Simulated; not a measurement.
## Geometry relaxation of BH₂

System: BH₂, multiplicity 2.
Method: B3LYP/def2-SVP, UKS.

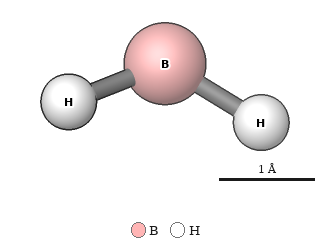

Fig. 1: The structure as given in the input (ball-and-stick view, seen at a tilt). Bond lengths as drawn: B–H 1.19 Å.

### Input file
```yaml
crystal:
  periodic: [false, false, false]
  atoms:
    - {symbol: B, position_ang: [-0.219200, 0.441300, -0.341900]}
    - {symbol: H, position_ang: [-0.744300, 0.187400, -1.377600]}
    - {symbol: H, position_ang: [-0.125900, 1.554000, 0.065300]}
basis:
  gaussian:
    orbitals: def2-SVP
magnetization:
  spin_polarized: true
  initial_magnetization: 1
hamiltonian:
  xc: {name: B3LYP}
relax: {}
```

Machine: 1 thread of Arm Neoverse V1, 112 GiB of memory available, shared host.

Run as:
```bash
dft run run.yaml --threads 1 --pin off --max-ram 3480MiB --events-out events.jsonl --progress --plain --runs-dir runs
```

### Log
```
The last accepted step is kept in runs//last_step.txt (removed where the run ends without a failure and the disk answers)
Functional definition: B3LYP
  name "B3LYP"
  parameter a0 = 0.2
  parameter ax = 0.72
  parameter ac = 0.81
  exchange = (1 - a0 - ax)*slater_x + ax*b88_x + a0*exact_x
  correlation = (1 - ac)*vwn_rpa_c + ac*lyp_c
271 factors; integrals over basis functions are off by at most 5.0e-4 eV
mean field evaluation 1: about -704.7702 eV, gradient 6.5e0 eV
mean field evaluation 2: about -705.0884 eV, gradient 2.6e0 eV
mean field evaluation 4: about -705.1480 eV, gradient 9.8e-2 eV
mean field evaluation 8: about -705.1460 eV, gradient 5.4e-4 eV
mean field evaluation 16: about -705.1460 eV, gradient 7.7e-6 eV
mean field -705.14603114 eV, -25.9136386792 hartree, gradient 7.7e-6 eV, S^2 0.750975; 1 other end points of the search recorded, 0 dependent functions left out
the calculation of the forces begins
reference -705.14620551 eV, -25.9136450873 hartree; 4, 3 occupied and 20, 21 virtual orbitals, 271 factors
relax step   1: F+E_penalty+E_count = -705.14603114 eV  Δ(F+E_penalty+E_count) = +0.000e0 eV  max|allowed force component| = 3.601e-1 eV/Å  Δτ_max = 0.0000 Å  (29 SCF iters, accepted)
these checks for a lower state are left out or cut short: starts, cluster_reference, orbital_swaps, neighbouring_geometries, increment
271 factors; integrals over basis functions are off by at most 5.1e-4 eV
mean field -705.16998349 eV, -25.9145189118 hartree, gradient 6.1e-5 eV, S^2 0.751066; 0 other end points of the search recorded, 0 dependent functions left out
the calculation of the forces begins
reference -705.17015401 eV, -25.9145251785 hartree; 4, 3 occupied and 20, 21 virtual orbitals, 271 factors
relax step   2: F+E_penalty+E_count = -705.16998349 eV  Δ(F+E_penalty+E_count) = -2.395e-2 eV  max|allowed force component| = 3.764e-2 eV/Å  Δτ_max = 0.0435 Å  (23 SCF iters, accepted)
these checks for a lower state are left out or cut short: starts, cluster_reference, orbital_swaps, neighbouring_geometries, increment
271 factors; integrals over basis functions are off by at most 5.1e-4 eV
mean field -705.17035818 eV, -25.9145326815 hartree, gradient 1.8e-5 eV, S^2 0.751086; 0 other end points of the search recorded, 0 dependent functions left out
the calculation of the forces begins
reference -705.17052795 eV, -25.9145389203 hartree; 4, 3 occupied and 20, 21 virtual orbitals, 271 factors
relax step   3: F+E_penalty+E_count = -705.17035818 eV  Δ(F+E_penalty+E_count) = -3.747e-4 eV  max|allowed force component| = 7.376e-3 eV/Å  Δτ_max = 0.0060 Å  (22 SCF iters, accepted)
271 factors; integrals over basis functions are off by at most 5.1e-4 eV
mean field evaluation 32: about -704.8209 eV, gradient 6.2e0 eV
```

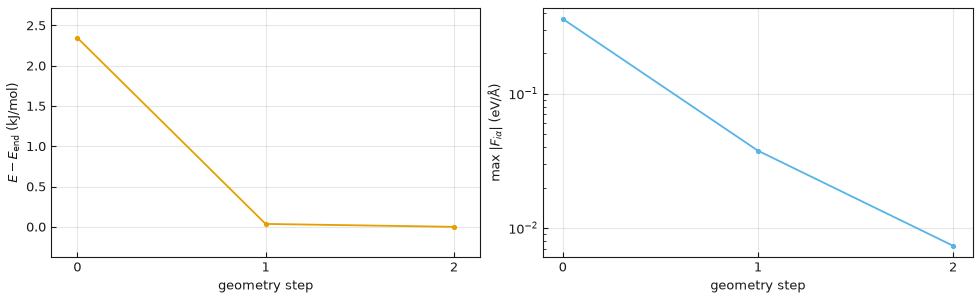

Fig. 2: Progress of the relaxation, step by step (the first geometry is step 0 here and step 1 in the log).

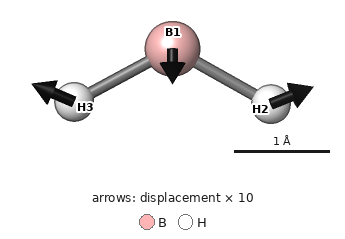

Fig. 3: The starting structure with the displacements as black arrows, magnified 10 times (ball-and-stick view, seen on its broad side). The two geometries are laid on each other by the best rigid fit. After 2 geometry steps the energy has fallen by 2.35 kJ/mol. The largest force component goes from 0.36 to 0.0074 eV/Å. The largest moves after the best rigid fit, 0.049 Å, are those of H2 and H3. By element the largest moves are H 0.049 Å, B 0.038 Å. Distances before and after: B1–H2 1.189 → 1.203 Å. Among the angles that change: H2–B1–H3 122.2° → 129.1°. (Atoms are counted from 1 in the order of the input.)

```
mean field -705.17035818 eV, -25.9145326815 hartree, gradient 1.8e-5 eV, S^2 0.751086; 2 other end points of the search recorded, 0 dependent functions left out
the calculation of the forces begins
reference -705.17052795 eV, -25.9145389203 hartree; 4, 3 occupied and 20, 21 virtual orbitals, 271 factors
Total energy: -705.17052795 eV, -25.9145389203 hartree
Atom 0 at    -0.233478     0.469657    -0.362691 Å, force    -0.003506     0.006909    -0.005116 eV/Å
Atom 1 at    -0.750663     0.143371    -1.398711 Å, force     0.003536     0.000467     0.006715 eV/Å
Atom 2 at    -0.105259     1.569673     0.107201 Å, force    -0.000031    -0.007376    -0.001599 eV/Å
Dipole moment:    -0.039598     0.078769    -0.057634 e Å
```

### Trajectory as extended XYZ (Å, eV, eV/Å), 3 frames, from step=1 to step=3
```
3
Properties=species:S:1:pos:R:3:forces:R:3 step=1 energy=-705.14603
B    -0.2192    0.4413   -0.3419   -0.0226   0.0420  -0.0335
H    -0.7443    0.1874   -1.3776   -0.1358  -0.3470  -0.3266
H    -0.1259    1.5540    0.0653    0.1584   0.3050   0.3601
3
Properties=species:S:1:pos:R:3:forces:R:3 step=2 energy=-705.16998
B    -0.2312    0.4652   -0.3594   -0.0180   0.0351  -0.0264
H    -0.7503    0.1489   -1.3969    0.0000  -0.0376  -0.0078
H    -0.1079    1.5686    0.1021    0.0180   0.0025   0.0342
3
Properties=species:S:1:pos:R:3:forces:R:3 step=3 energy=-705.17036
B    -0.2335    0.4697   -0.3627   -0.0035   0.0069  -0.0051
H    -0.7507    0.1434   -1.3987    0.0035   0.0005   0.0067
H    -0.1053    1.5697    0.1072    0.0000  -0.0074  -0.0016
```

### Key numbers

```csv
quantity,value
outcome,converged
total energy,−25.914539 hartree
basis functions,24
largest force,0.009 eV/Å
⟨S²⟩,0.751
SCF solution under orbital rotations,stable
dipole moment,0.51 D
wall time,1.5 s
peak memory,0.083 GiB
```
